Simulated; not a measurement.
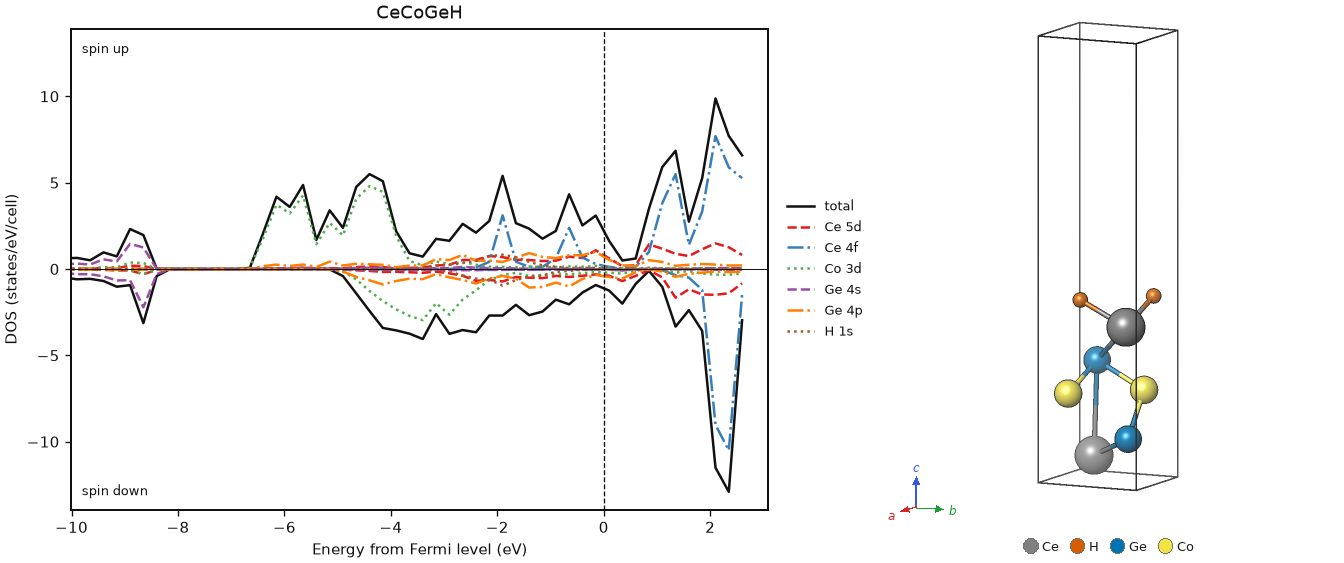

Density of states, beside the structure. Energies are counted from the Fermi level. The partial curves are projected on Löwdin-orthogonalised atomic shells. Spin-down states are drawn negative.

The material is CeCoGeH (slab), 8 atoms in the cell.

Method: DFT with r2SCAN, PAW plane waves, Ueff = 2.14 eV on Ce f; Ueff = 5.3 eV on Co d, spin-polarised, 5×4×1 k mesh, 500 eV cutoff.

What is the density of states at the Fermi level?

It is a metal. The density of states at the Fermi level is about 3.5 per eV and cell (mean within 0.25 eV), or 0.43 per atom.

Is the cell magnetic? Give the net moment.

The two spin channels differ: the cell has a net moment of 6.3 μB, with spin up in the majority.

The run may have settled in a state above the lowest, so this need not be the ground state.

Timing: the run behind this (8 atoms in its input) needed 3.2 min of wall time on one thread of AMD EPYC 9R45 (Zen 5), with a peak memory of 1.4 GiB. The host was shared with other jobs. The program was a development build.
